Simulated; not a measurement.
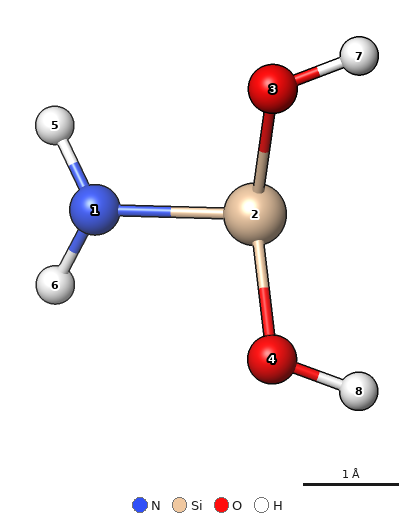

Starting structure of SiNH₄O₂ (multiplicity 2). Style: ball-and-stick. Shown from a free direction.

The start comes from PBE-D4/def2-SVP.

The calculation used UKS PBE0-D4/def2-TZVP.

The input:
```yaml
crystal:
  periodic: [false, false, false]
  atoms:
    - {symbol: N, position_ang: [-0.503706, 1.278793, 0.172282]}
    - {symbol: Si, position_ang: [0.097620, -0.248816, -0.382915]}
    - {symbol: O, position_ang: [1.677463, -0.288944, 0.224806]}
    - {symbol: O, position_ang: [-0.982977, -1.356640, 0.303498]}
    - {symbol: H, position_ang: [0.071107, 2.115819, 0.054522]}
    - {symbol: H, position_ang: [-1.500282, 1.487351, 0.079761]}
    - {symbol: H, position_ang: [2.262882, -0.856674, -0.306827]}
    - {symbol: H, position_ang: [-1.029907, -2.188089, -0.200828]}
basis:
  gaussian: {orbitals: def2-TZVP}
magnetization: {spin_polarized: true, initial_magnetization: 1}
hamiltonian: {xc: pbe0, dispersion: d4}
relax: {f_tol: 0.005, max_steps: 150}
```

Predict the outcome.

Answer. The atom that moves furthest after the best rigid fit is N1 (0.045 Å). Largest moves by element: N 0.045 Å, O 0.043 Å, H 0.040 Å, Si 0.009 Å. Among the contacts that change: Si2–O3 1.693 → 1.651 Å, N1–Si2 1.733 → 1.700 Å, N1–H5 1.022 → 1.006 Å, O3–H7 0.973 → 0.958 Å. Among the angles between lasting bonds that change: Si2–O4–H8 112.3° → 115.7°. The energy falls by 2.00 kcal/mol in 6 accepted moves (8 points after the start). The largest force component goes from 1.2 to 0.0033 eV/Å. The line search rejected the trial steps at points 3, 7 of the run, counted from 0.

History of the run:

```tsv
step	E − E(0), kcal/mol	largest force component, eV/Å	note
0	0.00	1.2450	
1	-1.34	0.7439	
2	-1.90	0.1085	
3	-1.76	0.4634	rejected
4	-1.99	0.0278	
5	-2.00	0.0179	
6	-2.00	0.0057	
7	-2.00	0.0328	rejected
8	-2.00	0.0033
```

The structure at the end:

```xyz
8

N    -0.4980    1.2670    0.1293
Si    0.0960   -0.2436   -0.3760
O     1.6416   -0.2883    0.2026
O    -0.9565   -1.3347    0.2779
H     0.0712    2.0940    0.0651
H    -1.4836    1.4674    0.1105
H     2.2509   -0.8480   -0.2809
H    -1.0294   -2.1710   -0.1842
```

Time and hardware: a run of the PBE0-D4/def2-TZVP relaxation behind this (8 atoms in its input) took 21 s of wall time on 4 threads of Arm Neoverse V2. Command: `dft run in.yaml --threads 4 --pin off --events-out ev --progress --plain --max-ram 10444MiB`. The host was shared with other jobs. The program was a development build.
